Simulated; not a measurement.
# PdSb (zincblende): a single-point run

Aim: a sound single-point run of PdSb (zincblende). The structure is shown as the input types it.

Program: an electronic-structure code. Level of theory: DFT PBEsol, scalar-relativistic, plane waves, PAW. These are calculated values, not measurements.

1 further run of the same task is left out (set aside as unsound or not needed).

## Step 1: The starting structure

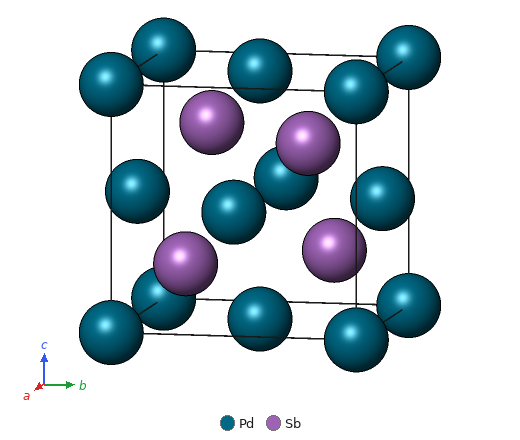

The starting structure, seen slightly off an axis (palladium blue, antimony purple). Atoms on the faces are drawn again on the opposite ones. The cell drawn here is the conventional one.

Coordinates:

```cif
data_structure
_symmetry_space_group_name_H-M 'F-43m'
_symmetry_Int_Tables_number 216
_cell_length_a 5.9159
_cell_length_b 5.9159
_cell_length_c 5.9159
_cell_angle_alpha 90.000
_cell_angle_beta 90.000
_cell_angle_gamma 90.000
_cell_volume 207.04
loop_
_atom_site_label
_atom_site_type_symbol
_atom_site_symmetry_multiplicity
_atom_site_Wyckoff_symbol
_atom_site_fract_x
_atom_site_fract_y
_atom_site_fract_z
_atom_site_occupancy
Pd1 Pd 4 a 0.00000 0.00000 0.00000 1
Sb1 Sb 4 d 0.25000 0.25000 0.75000 1
```

## Step 2: Input and run

Input file input.yaml:

```yaml
crystal:
  lattice:
    - [0.0, 2.9579463537, 2.9579463537]
    - [2.9579463537, 0.0, 2.9579463537]
    - [2.9579463537, 2.9579463537, 0.0]
  atoms:
    - { symbol: Pd, position: [0.0, 0.0, 0.0] }
    - { symbol: Sb, position: [0.25, 0.25, 0.25] }
basis:
  ecutwfc: 420
  ecutrho_ratio: 4
kpoints:
  mp_grid: { grid: [10, 10, 10] }
hamiltonian:
  xc: pbesol
scf:
  occupations: { method: gaussian, width: 2.0 }
  max_iter: 80
output:
  forces: true
  stress: true
```

Command:

```console
dft run input.yaml --threads 4 --pin off --max-ram 4096MiB --backend cpu --events-out ev --progress --plain --runs-dir out
```

The log of the run, shortened:

```text
Warning: RAYON_NUM_THREADS=4 ignored (pool sized by the plan → 4); use --threads N
band count auto-derived: 26 (N_el = 33.0; filled up to band 17; 21 by the electrons, moments and atoms)
[...]
Pseudopotentials: kind: paw
Pseudopotential: Pd, paw, valence charge 18, recommended cutoff 420 eV (normal), Pd.paw
Pseudopotential: Sb, paw, valence charge 15, recommended cutoff 420 eV (normal), Sb.paw
Functional definition: PBEsol
[...]
Crystal: 2 atoms, lattice volume = 51.761 Å³
Basis set: ecut = 420 eV, 965 PW (Γ), exchange–correlation on 60×60×60 points (8 copies of the dense FFT grid, shifted against one another)
Bands: 26, of which v1, the nominal top of the filled ones, is band 17 counted from 1 (16 counted from 0)
Symmetry: 24 space group operations
Space group: F-43m (ITA 216), of the structure as read, at distance tolerance 3.7e-5 Å
k-points: 47 of 1000 (time reversal used)
[...]
SCF iter   1: F=—  HF=-13316.010352 eV  |F-HF|=—  |Δ(HF+E_count)|=         —  Δρ=1.61e-2  dr2=2.16e-1  ethr=1.77e-3  ⟨swp⟩=5.7  Hψ=5493  notcnv=0
[...]
SCF iter   6: F=-13315.972533 eV  HF=-13315.972533 eV  |F-HF|=3.89e-8  |Δ(HF+E_count)|=   3.22e-7  Δρ=1.30e-5  dr2=5.69e-8  ethr=3.03e-10  ⟨swp⟩=4.7  Hψ=3810  notcnv=0
[...]
SCF converged after 6 iterations
Free energy (F): -13315.972533 eV
[...]
E sigma→0 (E₀):  -13314.736922 eV
Entropy (-TS):   -2.471223 eV (-1235.611 meV/atom)
Fermi energy:    10.541004 eV
[...]
--- Forces (eV/Å), atoms counted from 1 ---
  atom   1  Pd     0.00000000    -0.00000000    -0.00000000
  atom   2  Sb    -0.00000000     0.00000000    -0.00000000
[...]
--- Stress (GPa, compression-positive) ---
        4.201690      -0.000000       0.000000
       -0.000000       4.201690      -0.000000
        0.000000      -0.000000       4.201690
  P = ⅓ Tr σ = 4.2017 GPa (42.017 kbar)
```

It took 2.1 s on 4 threads of an Arm CPU, shared host; peak memory 0.38 GiB.

## Step 3: A second look at the input

The run converged and reported no error. That alone doesn't make the input a sound one.

Look at the input: scf.occupations.width is 2.0. A smearing of this width stands for electrons at many thousands of kelvin; it empties bonding states and fills antibonding ones.

The test: set scf.occupations.width to 0.05.

## Step 4: Second run, to compare

Besides the cure, the input differs in scf.max_iter, output requests.

Edit input.yaml of step 2 so:

```diff
@@ -16,4 +16,3 @@
 scf:
-  occupations: { method: gaussian, width: 2.0 }
-  max_iter: 80
+  occupations: { method: gaussian, width: 0.05 }
 output:
@@ -21 +20,2 @@
   stress: true
+  eigenvalues: true
```

Command:

```console
dft run input.yaml --threads 4 --pin off --max-ram 4096MiB --backend cpu --events-out ev --progress --plain --runs-dir out
```

The main lines of its log:

```text
[...]
Basis set: ecut = 420 eV, 965 PW (Γ), exchange–correlation on 60×60×60 points (8 copies of the dense FFT grid, shifted against one another)
[...]
k-points: 47 of 1000 (time reversal used)
[...]
SCF iter   1: F=—  HF=-13314.716327 eV  |F-HF|=—  |Δ(HF+E_count)|=         —  Δρ=8.60e-3  dr2=4.94e-2  ethr=1.77e-3  ⟨swp⟩=6.1  Hψ=4830  notcnv=0
preconditioner: auto → none  [insulator: Δε(μ)=0.152 eV  Ē_g=8.889 eV  σ=0.050 eV  W_gap=0.65  n_scr=14 (ndim 8)  ℏωp=20.0 eV  f_vac=0.051  D(μ)=0.87/eV (n_scr^D=0)  ε∞_Penn≈6.1]
SCF iter   2: F=—  HF=-13314.725251 eV  |F-HF|=—  |Δ(HF+E_count)|=   8.92e-3  Δρ=1.17e-2  dr2=9.48e-2  ethr=1.50e-4  ⟨swp⟩=2.7  Hψ=2313  notcnv=0  defer=30
[...]
SCF iter   5: F=—  HF=-13314.706955 eV  |F-HF|=—  |Δ(HF+E_count)|=   7.65e-6  Δρ=2.83e-5  dr2=8.53e-7  ethr=3.20e-8  ⟨swp⟩=2.2  Hψ=1391  notcnv=0  defer=30
SCF iter   6: F=-13314.706954 eV  HF=-13314.706954 eV  |F-HF|=1.09e-10  |Δ(HF+E_count)|=   2.18e-7  Δρ=4.84e-6  dr2=1.08e-8  ethr=3.03e-10  ⟨swp⟩=7.9  Hψ=4486  notcnv=0
[...]
SCF converged after 6 iterations
Free energy (F): -13314.706954 eV
[...]
E sigma→0 (E₀):  -13314.706475 eV
[...]
Fermi energy:    10.497053 eV
[...]
  P = ⅓ Tr σ = 0.0269 GPa (0.269 kbar)
[...]
```

Run time: 2 s. Hardware: 4 threads of an Arm CPU, shared host; peak memory 0.38 GiB.

| run | ending | energy change | pressure (GPa) | gap (eV) | force (eV/Å) | cycles | time |
| --- | --- | --- | --- | --- | --- | --- | --- |
| first try | converged | -15.2 meV/atom (σ→0) | 4.2 | 0.00 | 0.00 | 6 | 2.1 s |
| second try | converged | 0 | 0.0 | 0.00 | 0.00 | 6 | 2 s |

## Step 5: Outcome

```
                           quantity                      value
                          first try    converged, 6 SCF cycles
                 fault in the input      smearing far too wide
                         second try    converged, 6 SCF cycles
energy (zero set by the potentials)             -13314.7070 eV
                           pressure                   0.03 GPa
                    gap on the mesh  none (metal on this mesh)
                      largest force                 0.000 eV/Å
```

In words: Both runs converge, but the first lies -15.2 meV/atom from the second (σ→0 energies, a poor extrapolation at such a width); on mending, the pressure goes from 4.2 to 0.0 GPa. The second, on usual settings, is the one to trust of the two, though its own convergence isn't tested here.
